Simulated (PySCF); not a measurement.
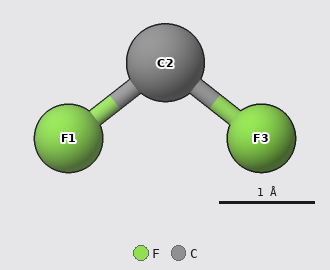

The input geometry (ball-and-stick view, seen on its broad side; atoms are numbered from 1 in the order of the input). Bond lengths as drawn: C–F 1.29 Å.

## Geometry relaxation of CF2

- system: CF2 (Difluoromethylene), SMILES F[C]F
- method: PBE0-D3(BJ)/def2-SVP geometry optimisation, gas phase (PySCF 2.14.0)

**Input file**
```
{"job": {"xc": "PBE0", "basis": "def2-SVP", "d3": "d3bj", "grid": 1, "shake": 0.01, "kind": "geom"}, "charge": 0, "multiplicity": 1}
F     -1.010700    -0.294970     0.001750
C     -0.004890     0.519520    -0.013610
F      1.021600    -0.259480    -0.007330
```

The first line tells a small driver script what to run in PySCF; the rest is the geometry in Å.

Launch command:
```bash
OMP_NUM_THREADS=1 python <driver script> task.json out
```

**Log**
```
step   0  E = -237.27787216  max force = 0.006042
step   1  E = -237.27801828  max force = 0.002566
step   2  E = -237.27801262  max force = 0.002702
step   3  E = -237.27803935  max force = 0.000595
step   4  E = -237.27804492  max force = 0.000301
optimisation converged
```

**Trajectory as extended XYZ (Å, eV, eV/Å), 5 frames, from step=0 to step=4**
```
3
Properties=species:S:1:pos:R:3:forces:R:3 step=0 energy=-6456.65977
F    -1.0107   -0.2950    0.0018   -0.1503   0.1645  -0.0020
C    -0.0049    0.5195   -0.0136   -0.1604  -0.2111   0.0035
F     1.0216   -0.2595   -0.0073    0.3107   0.0466  -0.0015
3
Properties=species:S:1:pos:R:3:forces:R:3 step=1 energy=-6456.66375
F    -1.0160   -0.2701   -0.1414    0.0250  -0.0888  -0.0209
C    -0.0127    0.4867    0.1504    0.1069   0.0794   0.0323
F     1.0342   -0.2515   -0.0317   -0.1319   0.0095  -0.0114
3
Properties=species:S:1:pos:R:3:forces:R:3 step=2 energy=-6456.66359
F    -1.0088   -0.2778   -0.1400   -0.1389   0.0129   0.0019
C    -0.0143    0.4913    0.1520    0.0530  -0.0912  -0.0244
F     1.0287   -0.2484   -0.0346    0.0859   0.0782   0.0225
3
Properties=species:S:1:pos:R:3:forces:R:3 step=3 energy=-6456.66432
F    -1.0115   -0.2806   -0.1393   -0.0214  -0.0194  -0.0027
C    -0.0158    0.4889    0.1513    0.0306  -0.0086   0.0009
F     1.0328   -0.2432   -0.0347   -0.0092   0.0280   0.0017
3
Properties=species:S:1:pos:R:3:forces:R:3 step=4 energy=-6456.66447
F    -1.0100   -0.2895   -0.1379    0.0155  -0.0153  -0.0007
C    -0.0195    0.4883    0.1512   -0.0031   0.0058   0.0045
F     1.0351   -0.2337   -0.0360   -0.0123   0.0095  -0.0038
```

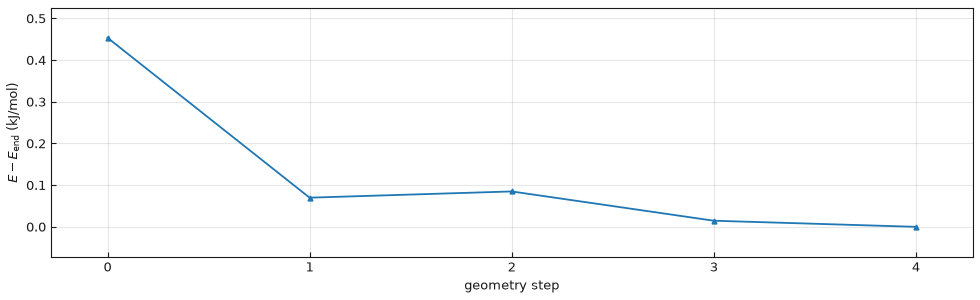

Progress of the relaxation, step by step (steps are counted from 0). Over 4 geometry steps the energy falls by 0.45 kJ/mol. Largest force component: 0.31 eV/Å at the start, 0.015 eV/Å at the end. The atom that moves furthest after the best rigid fit is F3 (0.009 Å). By element the largest moves are F 0.009 Å, C 0.007 Å. (Atoms are counted from 1 in the order of the input.)

**Key numbers**

```csv
quantity,value
outcome,converged
total energy,−237.278045 hartree
dipole moment,0.80 D
point group,C2v
hardware,"1 CPU thread, shared host"
wall time,5.7 s
peak memory,0.26 GiB
```

Hardware used: one thread of Intel Xeon at 2.5 GHz. The machine was shared with other jobs.
